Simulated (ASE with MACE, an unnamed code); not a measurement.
# Trimethylgallium on HO:Si(100)-2x1: reaction energies

Which steps of the reaction of trimethylgallium with HO:Si(100)-2x1 release energy, and how far does that hang on the level of theory?

Calculated with the unnamed code: Kohn-Sham DFT, PBE+D3(BJ), PAW (set soft_2), plane waves; cutoff 420 eV, fermi-dirac smearing of 0.025 eV (for the slabs). Every cell is relaxed with this functional, then solved at fixed geometry with r2SCAN+D4, PBE, RPBE+D3(BJ) and HSE06+D3(BJ). Cutoffs: 420 eV for PBE+D3(BJ), PBE, RPBE+D3(BJ) and HSE06+D3(BJ); 500 eV for r2SCAN+D4.

**The cells**

The cell holds 108 atoms: 60 Si, 36 H and 12 O. Cell: a = 15.472 Å, b = 11.604 Å, c = 24.448 Å, α = 90.0°, β = 90.0°, γ = 90.0°. It derives from Si (HO:Si(100)-2x1). The starting structure: Diamond Si(100), 4 x 3 surface cells, five layers, dimers with one OH on each atom, bottom capped by H (lattice constants typed as starting values near PBE's), about 15 Å of vacuum, lower atoms held. Vacuum lies along c. 48 atoms are held.

- Trimethylgallium on HO:Si(100)-2x1: one whole molecule of trimethylgallium lowered over an O-H group, eased by MACE.
- Trimethylgallium after losing CH4 on HO:Si(100)-2x1: the H of one O-H group replaced by the Ga fragment of trimethylgallium less one ligand, eased by MACE.
- Trimethylgallium fragment with one ligand changed to OH on HO:Si(100)-2x1: the bound fragment with one more ligand replaced by OH, eased by MACE.

Molecules sit alone in boxes of 12 to 16 Å, at Γ at every level, with a smearing of 0.01 eV.

The input of the single point on the relaxed bare surface:

```yaml
crystal:
  lattice:
    - [15.4715, 0.0, 0.0]
    - [0.0, 11.60362, 0.0]
    - [0.0, 0.0, 24.4476]
  atoms:
    - { symbol: Si, position: [0.0, 0.0, 0.07586] }
    - { symbol: Si, position: [0.125, 0.0, 0.13179] }
    - { symbol: Si, position: [0.125, 0.16658, 0.18407] }
    - { symbol: Si, position: [0.00397, 0.16646, 0.24182] }
    [... 102 atom lines left out ...]
    - { symbol: O, position: [0.74143, 0.65713, 0.35494] }
    - { symbol: H, position: [0.7448, 0.73034, 0.37409] }
kpoints:
  mp_grid: { grid: [1, 1, 1] }
hamiltonian:
  xc: pbe
  dispersion: d3bj
scf:
  occupations: { method: fermi_dirac, width: 0.025 }
output:
  forces: true
  populations: true
  dos:
    method: { smearing: { sigma: 0.08 } }
    de: 0.1
    projected: { site_lists: { H: [H], O: [O], Si: [Si] } }
  eigenvalues: true
  write_density: true
  write_potential: true
  volumetric_format: npy
```

```
                                                                     cell         formula  k-mesh  relaxation steps  gain on relaxing (eV)  free energy, PBE+D3(BJ) (eV)  Kohn-Sham gap (eV)  time of its runs on this page
                                                           HO:Si(100)-2x1      Si60H36O12   1×1×1                18                   1.01                    -45538.763                1.07                         15 min
                                       trimethylgallium on HO:Si(100)-2x1  GaSi60H45C3O12   1×1×1                34                   1.38                    -50219.855                1.07                         21 min
                      trimethylgallium after losing CH4 on HO:Si(100)-2x1  GaSi60H41C2O12   1×1×1                46                   1.44                    -49904.912                1.06                         27 min
trimethylgallium fragment with one ligand changed to OH on HO:Si(100)-2x1   GaSi60H39CO13   1×1×1                34                   1.58                    -50189.470                1.05                         24 min
                                                                      CH4             H4C   1×1×1                 4                   0.10                      -315.741                8.89                           25 s
                                                                      H2O             H2O   1×1×1                 4                   0.15                      -599.231                6.23                           24 s
                                                         trimethylgallium          GaH9C3   1×1×1                 4                   0.01                     -4680.260                4.86                           76 s
```

The gap is that between the highest filled and lowest empty Kohn-Sham level; a dash marks none computed or no clear gap. Times come from shared hosts and are rough.

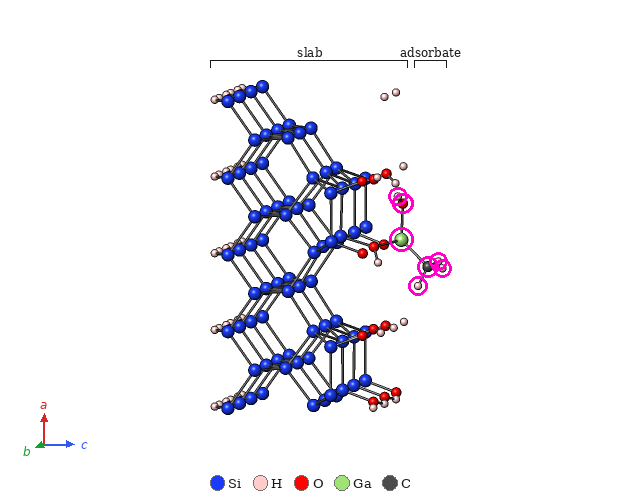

Trimethylgallium fragment with one ligand changed to OH on HO:Si(100)-2x1, relaxed; added atoms are ringed. Bonds to atoms that aren't drawn are left out. Some periodic images of atoms are drawn too.

**Reaction energies**

Products less reactants, from the free energies above and their like at the other levels, in eV; negative values release energy:

```
                                                            change  PBE+D3(BJ)  r2SCAN+D4    PBE  RPBE+D3(BJ)  HSE06+D3(BJ)
                                    adsorption of trimethylgallium       -0.83      -0.88  -0.35        -0.87         -0.90
ligand exchange: surface + trimethylgallium → bound fragment + CH4       -1.63      -1.76  -1.29        -1.72         -1.72
                 co-reactant step: bound fragment + H2O → OH + CH4       -1.07      -1.18  -1.11        -1.05         -1.05
```

Worked for the first row at PBE+D3(BJ): (-50219.855) − (-45538.763) − (-4680.260) = -0.831 eV (from unrounded energies).

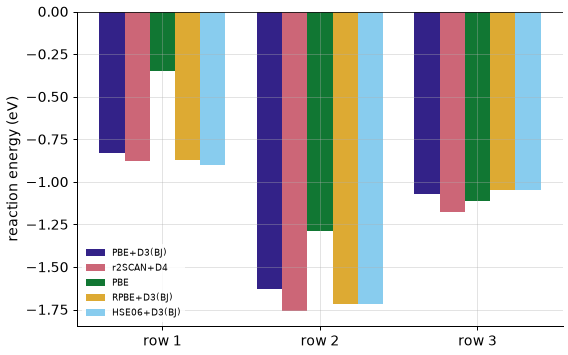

Reaction energies by row of the table and level of theory.

**What the relaxations did**

Bonds are pairs closer than 1.18 times the sum of covalent radii, pairs of two metal atoms left out; a bond counts as made or broken only if it crosses from under that bound to over 1.3 times, or back. All concern the added atoms.

| cell | bonds to the surface at the end | nearest contact (Å) | made in DFT | broken in DFT | largest move (Å) |
| --- | --- | --- | --- | --- | --- |
| trimethylgallium on HO:Si(100)-2x1 | none | H–H 2.04 | none | none | 2.15 |
| trimethylgallium after losing CH4 on HO:Si(100)-2x1 | 1 Ga–O | Ga–O 1.88 | none | none | 3.46 |
| trimethylgallium fragment with one ligand changed to OH on HO:Si(100)-2x1 | 2 Ga–O | O–H 1.67 | 1 Ga–O | none | 3.89 |

**Findings**

Row 1 releases 0.83 eV at PBE+D3(BJ). The molecule stays whole, with no bond to the surface by this rule. A surface atom stands 1.7 Å from its place in the starting slab, so the energy holds a rearrangement of the surface too. At the same geometries the levels give -0.90 (HSE06+D3(BJ)) to -0.35 eV (PBE) and the D3 term supplies -0.48 eV of it. Row 2 releases 1.63 eV at PBE+D3(BJ). At the same geometries the levels give -1.76 (r2SCAN+D4) to -1.29 eV (PBE) and the D3 term supplies -0.34 eV of it. Row 3 releases 1.07 eV at PBE+D3(BJ). At the same geometries the levels give -1.18 (r2SCAN+D4) to -1.05 eV (HSE06+D3(BJ)) and the D3 term supplies +0.05 eV of it. Counted from the adsorbed state, the exchange releases 0.80 eV, with the by-product taken away as gas.

Limits: These are static energies with no barriers, zero-point energy or heat. Where a gas molecule is taken up, its entropy is lost, which at room temperature and above is worth several tenths of an eV to over 1 eV a molecule and isn't counted. All slabs, the starting one too, were first eased by a machine-learned potential, and one starting arrangement a cell was relaxed; others may lie lower. Only one face is changed, and the cells carry no dipole correction. Levels with D3 or D4 differ in the size of their dispersion terms as well as in the functional. In some runs the program notes that positions were snapped to a detected symmetry and the exchange-correlation potential is rough where the density is thin.

Wall times in the study that this comes from, which may hold more runs than are used here, on shared hosts:

| program | run | level | formula | atoms | k-mesh | cutoff | hardware | runs | wall time |
| --- | --- | --- | --- | --- | --- | --- | --- | --- | --- |
| unnamed code | SCF | PBE+D3(BJ) | Si5H3O | 108 | 1×1×1 | 420 eV | 4 threads of Arm Neoverse V2 | 1 | 22 s |
| unnamed code | relaxation of atoms | PBE+D3(BJ) | various | 3 to 121 | 1×1×1 | 420 eV | 4 threads of Arm Neoverse V2 | 7 | 4 s to 15 min each |
| unnamed code | SCF and DOS | PBE+D3(BJ) | various | 3 to 121 | 1×1×1 | 420 eV | 4 threads of Arm Neoverse V2 | 7 | 1.3 to 47 s each |
| unnamed code | SCF | r2SCAN+D4 | various | 3 to 121 | 1×1×1 | 500 eV | 4 threads of Arm Neoverse V2 | 7 | 12 to 91 s each |
| unnamed code | SCF | PBE | various | 3 to 121 | 1×1×1 | 420 eV | 4 threads of Arm Neoverse V2 | 7 | 1.1 to 24 s each |
| unnamed code | SCF | RPBE+D3(BJ) | various | 3 to 121 | 1×1×1 | 420 eV | 4 threads of Arm Neoverse V2 | 7 | 1.2 to 27 s each |
| unnamed code | SCF | HSE06+D3(BJ) | various | 3 to 121 | 1×1×1 | 420 eV | 4 threads of Arm Neoverse V2 | 7 | 4.4 s to 9.4 min each |

[Logs are printed without paths, hosts, clocks, repeated set-up lines and the standing remarks that a program may print on its own settings, such as how far it seeks lower states.]

[Hosts, paths, dates, database ids (printed as entryN), source tags and the programs' standing remarks are cut or masked in the printed files.]
